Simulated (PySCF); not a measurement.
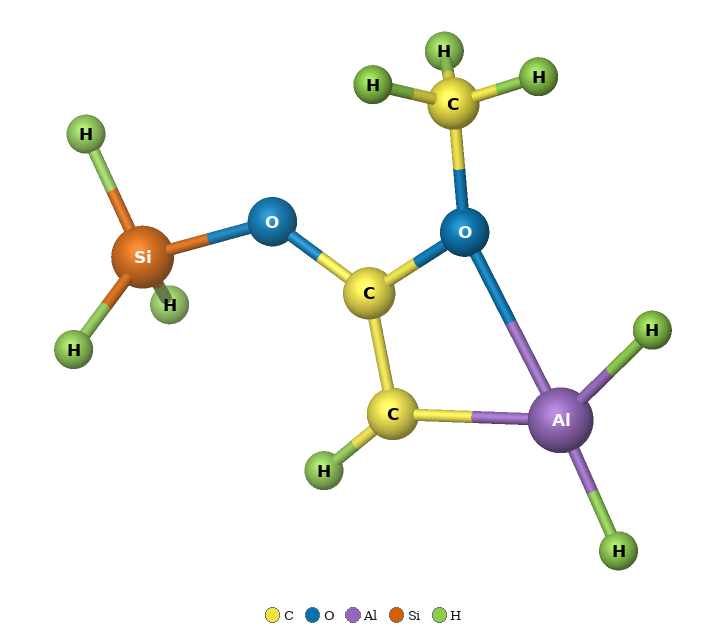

Computed geometry: GFN2-xTB optimisation. No frequency run is at hand to confirm it as a minimum. Level of theory: B3LYP/def2-SVPD, gas phase (PySCF 2.14.0). Excitations: vertical, linear response.

Q: Give the dipole moment at this level.

A: 4.46 D.

Q: Estimate the HOMO energy (Kohn–Sham orbital).

A: −6.38 eV.

Q: What is the mean static polarisability?

A: 100.5 bohr³.

Q: Give the lowest vertical singlet excitation at this level.

A: 4.38 eV.

The geometry is semi-empirical. Around Al, Si such bond lengths and angles can be off by a tenth of an ångström or more and by several degrees, and values that hang on the shape move with them.

Time and hardware: the TDDFT B3LYP/def2-SVPD run behind this (16 atoms in its input) took 85 s (wall time) on one thread of Intel Xeon at 2.5 GHz, with a peak memory of 0.89 GiB. The host was shared with other jobs, which can slow a run.
